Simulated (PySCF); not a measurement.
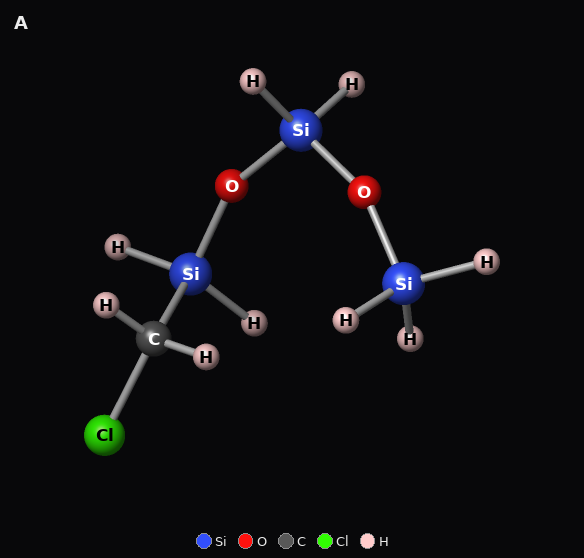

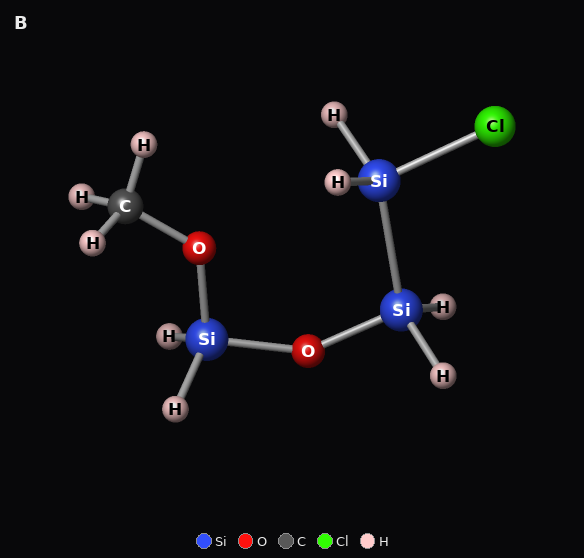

2 stationary structures of one formula. Geometries: GFN2-xTB. Electronic energies: B3LYP/def2-SVPD (PySCF 2.14.0), without zero-point energy. No frequency run is at hand to confirm each as a minimum. Each is one conformer, not always the lowest.

Which structure is the most stable?

Answer. A is lowest; B lies 5.2 kcal/mol above it. A is `[SiH3]O[SiH2]O[SiH2]CCl`, B is `CO[SiH2]O[SiH2][SiH2]Cl`.

The geometry is semi-empirical. Around Si such bond lengths and angles can be off by a tenth of an ångström or more and by several degrees, and values that hang on the shape move with them.

Timing: of two timed runs behind this (TDDFT B3LYP/def2-SVPD; inputs of 16 atoms), the shorter took 96 s of wall time and the longer 1.8 min, on one thread of Arm Neoverse N1. The hosts were shared, so the times are rough.
